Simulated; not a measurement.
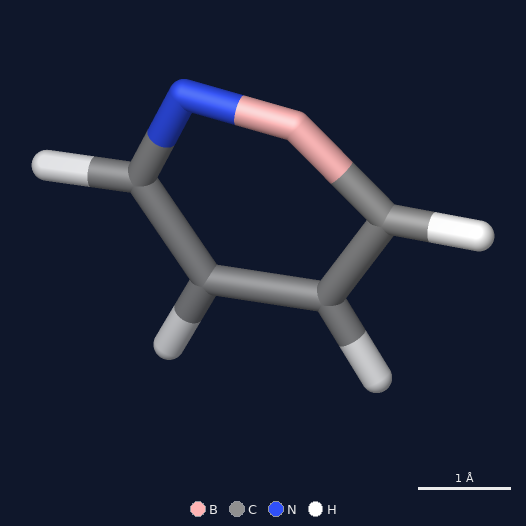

The picture shows a molecular structure as a stick model. Every bond is drawn as one stick, whatever its order.

The geometry was computed by an optimisation with PBE0-D4/def2-TZVP.

Describe the molecule.

The molecule is C₄H₄BN. SMILES: `b1ccccn1`. Independent rings (smallest set): 1 of 6 members, 1 of them aromatic. This geometry has Cs symmetry. All atoms lie on one plane. Coordination: 1 B bent; 4 C trigonal planar; 1 N bent.

More results for the same structure follow; atom numbers are the same in all pictures, views and colours differ.

**Shape**

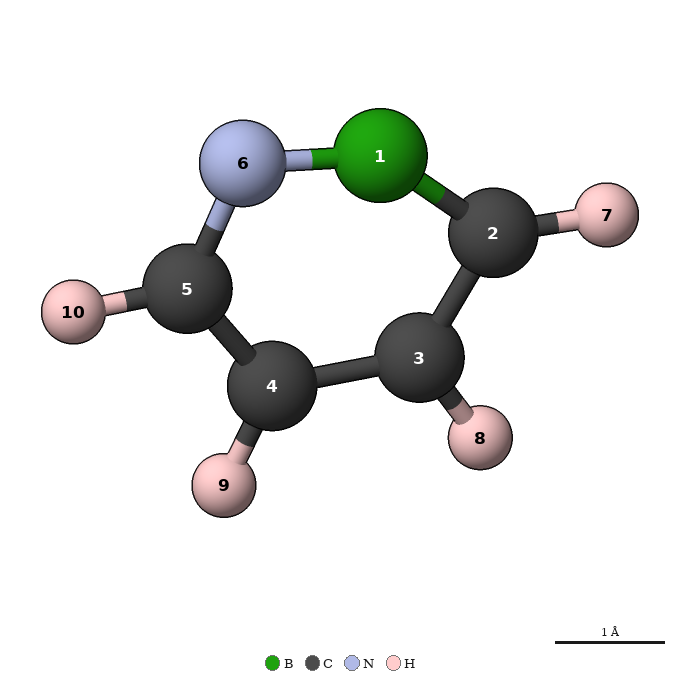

The atoms are numbered.

Give the bond lengths.

```tsv
bond	length (Å)	order
B1–C2	1.441	aromatic
B1–N6	1.312	aromatic
C2–C3	1.401	aromatic
C2–H7	1.077	single
C3–C4	1.405	aromatic
C3–H8	1.088	single
C4–C5	1.390	aromatic
C4–H9	1.083	single
C5–N6	1.349	aromatic
C5–H10	1.088	single
```

**Vibrations**

Harmonic vibrations computed with RKS PBE0-D4/def2-TZVP at a stationary point of the same level.

How many vibrational modes are there, and where do they lie?

Answer. 24 modes: 397, 429, 471, 585, 609, 730, 824, 869, 965, 978, 987, 1027, 1119, 1154, 1254, 1354, 1374, 1485, 1539, 1732, 3151, 3162, 3219, 3278 cm⁻¹.

**Charges**

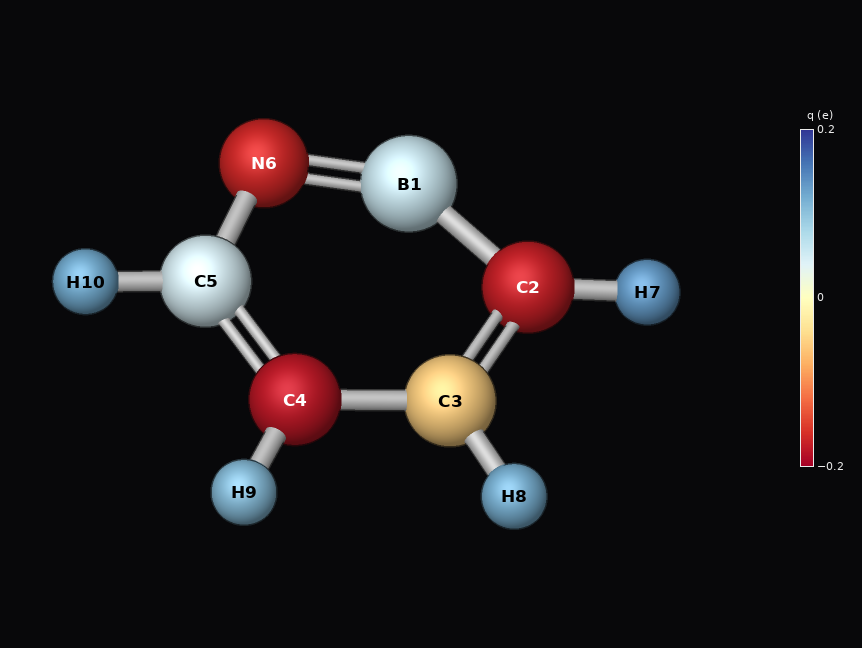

Atoms are coloured by their Mulliken charges. Level of theory: RKS ωB97M-V/def2-TZVPP.

Which atom carries the highest charge (most positive or least negative)?

Answer. H7 (0.13 e).

And the lowest?

Answer. C4 (−0.18 e).

Give the Mulliken charges atom by atom.

```
atom  value (e)
  B1       0.05
  C2      −0.17
  C3      −0.05
  C4      −0.18
  C5       0.04
  N6      −0.17
  H7       0.13
  H8       0.11
  H9       0.11
 H10       0.12
```

**Electronic properties**

Level of theory: RKS BHLYP-D4/def2-TZVPP.

Predict the main results.

- HOMO energy (Kohn–Sham orbital): −7.66 eV
- LUMO energy (Kohn–Sham orbital): −0.35 eV
- HOMO–LUMO gap: 7.32 eV
- dispersion correction: −28.8 kJ/mol

Mulliken values depend strongly on the basis set and can even reverse the polarity of a bond.

Wall time of the runs with 10 atoms in the input: BHLYP-D4/def2-TZVPP single point, 2.8 s; wB97M-V/def2-TZVPP single point, 12 s; PBE0-D4/def2-TZVP relaxation, 23 s; PBE0-D4/def2-TZVP vibrational analysis, 2.4 min. They ran on 4 threads (processor not recorded). Each time covers all that its run computed. The program was a development build.
